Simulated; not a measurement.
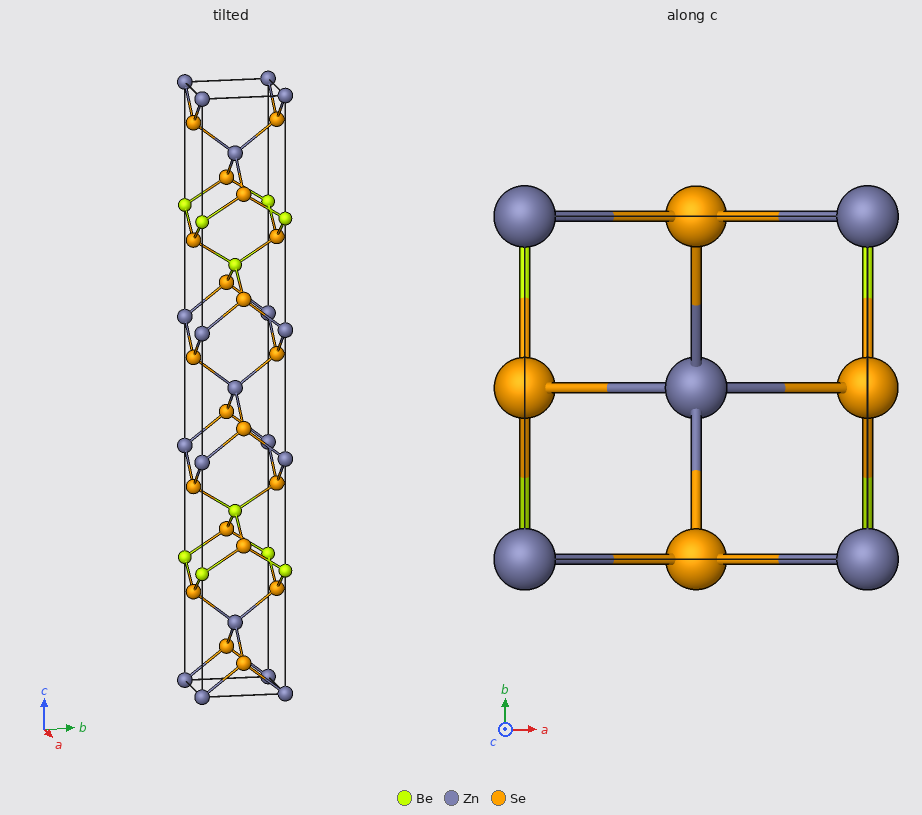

The image is a ball-and-stick drawing of a crystal, viewed slightly off an axis and along the c axis. The frame is the conventional unit cell; atoms at its boundary are shown with their periodic copies.

Be₂Zn₃Se₅, space group I-4m2 (No. 119), a = 3.878 Å, b = 3.878 Å, c = 27.863 Å, α = 90.00°, β = 90.00°, γ = 90.00°. The structure was taken from a structure type filled with these elements by a generator (whether the compound takes this form wasn't checked). Earlier steps of the study, as a rule a relaxation of our own, may have changed the cell and positions, so they can lie some per cent off the listed ones. It was run through an electronic-structure code as a DFT input.

This one geometry was computed with an electronic-structure code (DFT, plane waves, PAW) at three levels of theory: PBEsol, r2SCAN and PBE.

### Which level gives the highest pressure at this volume, and what does that say about its equilibrium volume?

Highest: PBE (0.0 GPa), which points to the largest equilibrium volume. Lowest, with the smallest volume: PBEsol (-2.8 GPa). Levels within 0.5 GPa of each other can't be told apart.

### How does the band gap change with the level of theory?

PBEsol: a gap of 1.76 eV, direct; PBE: a gap of 1.87 eV, direct; r2SCAN: a gap of 2.44 eV, direct.

### Collect the results in a table.

| level | cutoff (eV) | k-mesh of the run's cell | gap (eV) | pressure (GPa) |
| --- | --- | --- | --- | --- |
| PBEsol | 420 | 10×10×10 | 1.76 | -2.8 |
| r2SCAN | 500 | 10×10×10 | 2.44 | -1.7 |
| PBE | 420 | 10×10×10 | 1.87 | 0.0 |

Gaps are taken on the k-mesh, the band path or extra points of each run.

Wall time of the runs with 10 atoms in the input: PBEsol single point, 4.6 min; PBE single point, 5 min; r2SCAN single point, 7.6 min. They ran on 4 threads of Arm Neoverse V2. Launch command: `dft run input.yaml --threads 4 --pin off --max-ram 8192MiB --backend cpu --events-out ev --progress --plain --runs-dir out`. The times give a sense of scale, and aren't a controlled comparison. The hosts were shared with other jobs. The program was a development build.
